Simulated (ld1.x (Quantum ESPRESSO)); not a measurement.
**Lu, ultrasoft: a sweep of the scale of all radii**

Aim: generate and test one potential in full, then change the scale of all radii and see what happens to hardness, ghosts and transferability.

Program: ld1.x (Quantum ESPRESSO) 7.5. Reference atom: PW91, scalar-relativistic, spherical and spin-unpolarised. All values are calculated.

**1. Settings**

Typed settings, in words:

- element: lutetium (Lu, Z = 71)
- type: ultrasoft
- frozen core: [Kr] 4d10
- valence charge: 25
- reference configuration: 4f14 5s2 5p6 5d1 6s1 6p1
- partial waves: 5s (bound): rcut 2.05, rcutus 2.35 bohr; 6s (bound): rcut 2.05, rcutus 2.35 bohr; 5p (bound): rcut 1.85, rcutus 2.05 bohr; 6p (bound): rcut 1.85, rcutus 2.05 bohr; 5d (bound): rcut 2.50, rcutus 3.05 bohr; 5d channel at 4.2 Ry: rcut 2.50, rcutus 3.05 bohr; 4f (bound): rcut 0.65, rcutus 0.75 bohr; 4f channel at 2.3 Ry: rcut 0.65, rcutus 0.75 bohr
- local potential: all-electron potential smoothed inside 3.00 bohr (lloc = -1)
- core correction: not asked for
- augmentation charge: PSQ, radius 0.70 bohr

**2. The first potential**

Input file Lu.in:

```
 &input
   title='Lu', zed=71., rel=1, dft='PW91', iswitch=3,
   config='[Xe] 4f14 5d1 6s1 6p1',
   nld=4, rlderiv=3.30, eminld=-7.0, emaxld=5.0, deld=0.02
 /
 &inputp
   pseudotype=3, tm=.true., lloc=-1, rcloc=3.00,
   nlcc=.false.,
   which_augfun='PSQ', rmatch_augfun=0.70,
   file_pseudopw='Lu.UPF', file_wfcaegen='ae.wfc', file_wfcncgen='nc.wfc', file_beta='beta', file_chi='chi', file_wfcusgen='us.wfc'
 /
8
5S  1  0   2.00   0.00  2.05  2.35  0.0
6S  2  0   1.00   0.00  2.05  2.35  0.0
5P  2  1   6.00   0.00  1.85  2.05  0.0
6P  3  1   1.00   0.00  1.85  2.05  0.0
5D  3  2   1.00   0.00  2.50  3.05  0.0
5D  3  2   0.00   4.20  2.50  3.05  0.0
4F  4  3  14.00   0.00  0.65  0.75  0.0
4F  4  3   0.00   2.30  0.65  0.75  0.0
 &test
   configts(1)='4f14 5s2 5p6 5d1 6s1 6p1'
 /
```

Command:

```console
$ ld1.x < Lu.in > Lu.out
```

Output in Lu.out (without the banner and most projector matrices):

```text
     Program LD1 v.7.5
     --------------------------- All-electron run ----------------------------

     Lu
     scalar relativistic calculation

     atomic number is 71.00
     dft =PW91   lsd =0 sic =0 latt =0  beta=0.20 tr2=1.0E-14
     Exchange-correlation= PW91
                           (   1   4   2   2   0   0   0)
     mesh =1271 r(mesh) = 100.71756 a.u. xmin = -7.00 dx = 0.01250
     1 Ry =  13.60569312 eV, c = 137.03599908

     n l     nl                  e(Ry)          e(Ha)          e(eV)
     1 0     1S 1( 2.00)     -4649.0525     -2324.5262    -63253.5815
     2 0     2S 1( 2.00)      -791.4694      -395.7347    -10768.4899
     2 1     2P 1( 6.00)      -696.2679      -348.1339     -9473.2071
     3 0     3S 1( 2.00)      -179.4443       -89.7221     -2441.4636
     3 1     3P 1( 6.00)      -150.8810       -75.4405     -2052.8411
     4 0     4S 1( 2.00)       -35.8048       -17.9024      -487.1496
     4 1     4P 1( 6.00)       -26.4337       -13.2169      -359.6490
     3 2     3D 1(10.00)      -116.6026       -58.3013     -1586.4595
     5 0     5S 1( 2.00)        -4.5998        -2.2999       -62.5830
     5 1     5P 1( 6.00)        -2.4378        -1.2189       -33.1674
     4 2     4D 1(10.00)       -14.2151        -7.1075      -193.4058
     4 3     4F 1(14.00)        -0.8181        -0.4090       -11.1304
     5 2     5D 1( 1.00)        -0.2127        -0.1064        -2.8942
     6 0     6S 1( 1.00)        -0.4079        -0.2039        -5.5492
     6 1     6P 1( 1.00)        -0.1471        -0.0736        -2.0016

     final scf error:  3.9E-15 reached in  41 iterations

     Etot =  -29129.509620 Ry,  -14564.754810 Ha, -396327.168715 eV

     Ekin =   31833.786562 Ry,   15916.893281 Ha,  433120.730905 eV
     Encl =  -71777.379498 Ry,  -35888.689749 Ha, -976580.998623 eV
     Eh   =   11417.362316 Ry,    5708.681158 Ha,  155341.127940 eV
     Exc  =    -603.279000 Ry,    -301.639500 Ha,   -8208.028937 eV

     normalization and overlap integrals

     s(1S/1S) =  1.000000  <r> =   0.0193  <r2> =    0.0005  r(max) =   0.0121
     s(2S/2S) =  1.000000  <r> =   0.0818  <r2> =    0.0079  r(max) =   0.0689
     s(2P/2P) =  1.000000  <r> =   0.0729  <r2> =    0.0065  r(max) =   0.0564
     s(3S/3S) =  1.000000  <r> =   0.2126  <r2> =    0.0517  r(max) =   0.1969
     s(3P/3P) =  1.000000  <r> =   0.2123  <r2> =    0.0522  r(max) =   0.1920
     s(4S/4S) =  1.000000  <r> =   0.4779  <r2> =    0.2579  r(max) =   0.4437
     s(4P/4P) =  1.000000  <r> =   0.5078  <r2> =    0.2935  r(max) =   0.4664
     s(3D/3D) =  1.000000  <r> =   0.1925  <r2> =    0.0434  r(max) =   0.1572
     s(5S/5S) =  1.000000  <r> =   1.1709  <r2> =    1.5444  r(max) =   1.0380
     s(5P/5P) =  1.000000  <r> =   1.3927  <r2> =    2.2104  r(max) =   1.1910
     s(4D/4D) =  1.000000  <r> =   0.5475  <r2> =    0.3481  r(max) =   0.4782
     s(4F/4F) =  1.000000  <r> =   0.7238  <r2> =    0.6982  r(max) =   0.4664
     s(5D/5D) =  1.000000  <r> =   2.7206  <r2> =    9.3177  r(max) =   1.7992
     s(6S/6S) =  1.000000  <r> =   3.5573  <r2> =   14.4059  r(max) =   3.0036
     s(6P/6P) =  1.000000  <r> =   5.1021  <r2> =   30.1165  r(max) =   4.1571

     ------------------------ End of All-electron run ------------------------

     --------------------- Generating US pseudopotential ---------------------

      Generating local potential from pseudized AE potential:
      Matching radius rcloc =   3.0000

      Local pseudo, rcloc= 2.966 Estimated cut-off energy=     2.72 Ry
      Wfc-us  5S rcutus= 2.369  Estimated cut-off energy=    10.38 Ry
      Wfc-us  6S rcutus= 2.369  Estimated cut-off energy=    21.18 Ry
      Wfc-us  5P rcutus= 2.039  Estimated cut-off energy=    20.22 Ry
      Wfc-us  6P rcutus= 2.039  Estimated cut-off energy=    36.35 Ry
      Wfc-us  5D rcutus= 3.041  Estimated cut-off energy=    12.41 Ry
      Wfc-us  5D rcutus= 3.041  Estimated cut-off energy=    15.94 Ry
      Wfc-us  4F rcutus= 0.750  Estimated cut-off energy=   277.70 Ry
      Wfc-us  4F rcutus= 0.750  Estimated cut-off energy=   295.76 Ry

     Q pseudized with Bessel functions
     Expected ecutrho=    1218.4050 due to l1=  2   l2=  3

     ------------------- End of pseudopotential generation -------------------

     [... the all-electron block is printed once more ...]


     Computing logarithmic derivative in   3.29890
     Computing logarithmic derivative in   3.29890
     Computing the partial wave expansion
     R is outside the sphere for l=    0 j= 0.00
     R is outside the sphere for l=    0 j= 0.00
     R is outside the sphere for l=    1 j= 0.00
     R is outside the sphere for l=    1 j= 0.00
     R is outside the sphere for l=    2 j= 0.00
     R is outside the sphere for l=    2 j= 0.00
     R is outside the sphere for l=    3 j= 0.00
     R is outside the sphere for l=    3 j= 0.00

     ---------------------- Testing the pseudopotential ----------------------

     Lu
     scalar relativistic calculation

     atomic number is 71.00   valence charge is 25.00
     dft =PW91   lsd =0 sic =0 latt =0  beta=0.20 tr2=1.0E-14
     mesh =1271 r(mesh) = 100.71756 xmin = -7.00 dx = 0.01250

     n l     nl             e AE (Ry)        e PS (Ry)    De AE-PS (Ry)
     4 3     4F   1(14.00)       -0.81807       -0.81803       -0.00004
     1 0     5S   1( 2.00)       -4.59977       -4.59974       -0.00003
     2 1     5P   1( 6.00)       -2.43776       -2.43774       -0.00003
     3 2     5D   1( 1.00)       -0.21272       -0.21271       -0.00001
     2 0     6S   1( 1.00)       -0.40786       -0.40785       -0.00000
     3 1     6P   1( 1.00)       -0.14711       -0.14711       -0.00000

     eps = 4.7E-15  iter =  6

     Etot =  -29129.509620 Ry,  -14564.754810 Ha, -396327.168715 eV
     Etotps =  -559.665064 Ry,    -279.832532 Ha,   -7614.631115 eV

     Ekin =     397.739225 Ry,     198.869612 Ha,    5411.517833 eV
     Encl =   -1093.674546 Ry,    -546.837273 Ha,  -14880.200243 eV
     Ehrt =     538.635949 Ry,     269.317975 Ha,    7328.515432 eV
     Ecxc =     -49.084253 Ry,     -24.542126 Ha,    -667.825279 eV
     Epseu=    -353.281440 Ry,    -176.640720 Ha,   -4806.638857 eV

     ---------------------- End of pseudopotential test ----------------------
```

Run time: 4.4 s. Hardware: 1 thread, shared host. This counts the later configuration tests of the new file too.

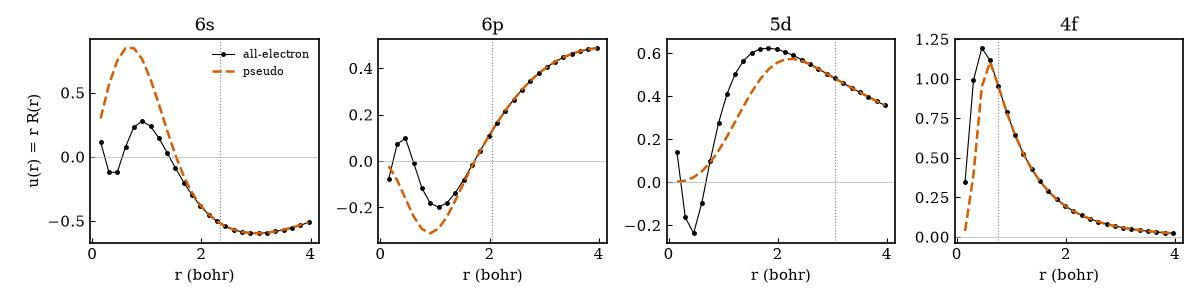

Bound waves of the atom and their pseudo partners (6s, 6p, 5d, 4f), with the matching radii dotted. The curves join 26 sampled radii, too few to resolve the innermost nodes.

**3. Configuration tests**

Input file Lu.test.in:

```
 &input
   title='Lu', zed=71., rel=1, dft='PW91', iswitch=2,
   config='[Xe] 4f14 5d1 6s1 6p1'
 /
 &test
   file_pseudo='Lu.UPF', nconf=8,
   configts(1)='4f14 5s2 5p6 5d1 6s1 6p1',
   configts(2)='4f14 5s2 5p6 5d1 6s2 6p0',
   configts(3)='4f14 5s2 5p6 5d1 6s1 6p0',
   configts(4)='4f14 5s2 5p6 5d1 6s0 6p0',
   configts(5)='4f14 5s2 5p5 5d1 6s2 6p0',
   configts(6)='4f14 5s2 5p6 5d0 6s0 6p0',
   configts(7)='4f14 5s2 5p6 5d1.5 6s1.5 6p0',
   configts(8)='4f14 5s2 5p6 5d2 6s1 6p0'
 /
```

Command:

```console
$ ld1.x < Lu.test.in > Lu.test.out
```

Lu.test.out, the pseudopotential blocks:

```text
     ---------------------- Testing the pseudopotential ----------------------

     Lu
     scalar relativistic calculation

     atomic number is 71.00   valence charge is 25.00
     dft =PW91   lsd =0 sic =0 latt =0  beta=0.20 tr2=1.0E-14
     mesh =1271 r(mesh) = 100.71756 xmin = -7.00 dx = 0.01250

     n l     nl             e AE (Ry)        e PS (Ry)    De AE-PS (Ry)
     4 3     4F   1(14.00)       -0.81807       -0.81803       -0.00004
     1 0     5S   1( 2.00)       -4.59977       -4.59974       -0.00003
     2 1     5P   1( 6.00)       -2.43776       -2.43774       -0.00003
     3 2     5D   1( 1.00)       -0.21272       -0.21271       -0.00001
     2 0     6S   1( 1.00)       -0.40786       -0.40785       -0.00000
     3 1     6P   1( 1.00)       -0.14711       -0.14711       -0.00000

     eps = 2.6E-15  iter =  6

     Etot =  -29129.509620 Ry,  -14564.754810 Ha, -396327.168715 eV
     Etotps =  -559.665064 Ry,    -279.832532 Ha,   -7614.631115 eV

     Ekin =     397.739225 Ry,     198.869612 Ha,    5411.517833 eV
     Encl =   -1093.674546 Ry,    -546.837273 Ha,  -14880.200243 eV
     Ehrt =     538.635949 Ry,     269.317975 Ha,    7328.515432 eV
     Ecxc =     -49.084253 Ry,     -24.542126 Ha,    -667.825279 eV
     Epseu=    -353.281440 Ry,    -176.640720 Ha,   -4806.638857 eV

     ---------------------- End of pseudopotential test ----------------------

     ---------------------- Testing the pseudopotential ----------------------

     Lu
     [...]
     n l     nl             e AE (Ry)        e PS (Ry)    De AE-PS (Ry)
     4 3     4F   1(14.00)       -0.71125       -0.71170        0.00045
     1 0     5S   1( 2.00)       -4.49172       -4.49209        0.00036
     2 1     5P   1( 6.00)       -2.33052       -2.33076        0.00023
     3 2     5D   1( 1.00)       -0.13222       -0.13230        0.00008
     2 0     6S   1( 2.00)       -0.34560       -0.34565        0.00005
     3 1     6P   1( 0.00)       -0.10146       -0.10147        0.00001

     eps = 4.1E-15  iter = 13

     Etot =  -29129.762520 Ry,  -14564.881260 Ha, -396330.609589 eV
     Etotps =  -559.918073 Ry,    -279.959036 Ha,   -7618.073474 eV
     dEtot_ae =      -0.252900 Ry
     dEtot_ps =      -0.253009 Ry,   Delta E=       0.000109 Ry

     [...]
     ---------------------- End of pseudopotential test ----------------------

     ---------------------- Testing the pseudopotential ----------------------

     Lu
     [...]
     n l     nl             e AE (Ry)        e PS (Ry)    De AE-PS (Ry)
     4 3     4F   1(14.00)       -1.20552       -1.20516       -0.00035
     1 0     5S   1( 2.00)       -4.98665       -4.98634       -0.00031
     2 1     5P   1( 6.00)       -2.82545       -2.82522       -0.00023
     3 2     5D   1( 1.00)       -0.58293       -0.58284       -0.00009
     2 0     6S   1( 1.00)       -0.75383       -0.75376       -0.00006
     3 1     6P   1( 0.00)       -0.44490       -0.44486       -0.00004

     eps = 7.4E-15  iter = 13

     Etot =  -29129.217651 Ry,  -14564.608826 Ha, -396323.196275 eV
     Etotps =  -559.372998 Ry,    -279.686499 Ha,   -7610.657355 eV
     dEtot_ae =       0.291969 Ry
     dEtot_ps =       0.292066 Ry,   Delta E=      -0.000097 Ry

     [...]
     ---------------------- End of pseudopotential test ----------------------
```

5 tests gave no usable energy difference (4f14 5s2 5p6 5d1 6s0 6p0; 4f14 5s2 5p5 5d1 6s2 6p0; 4f14 5s2 5p6 5d0 6s0 6p0; 4f14 5s2 5p6 5d1.5 6s1.5 6p0; others); the test run stopped with "negative rho".

Energies count from the reference configuration 4f14 5s2 5p6 5d1 6s1 6p1; the error is all-electron less pseudo. The frozen-core shift comes from a second all-electron run, not shown, with the core orbitals held at their reference shape; it is that run's ΔE less the relaxed one.

| valence configuration | charge | ΔE all-electron (eV) | error AE − PS (meV) | frozen-core shift (meV) |
| --- | --- | --- | --- | --- |
| 4f14 5s2 5p6 5d1 6s2 6p0 | 0 | -3.441 | +1.5 | -1.3 |
| 4f14 5s2 5p6 5d1 6s1 6p0 | +1 | 3.972 | -1.3 | +1.5 |

(Part 1 of 2 ends here.)
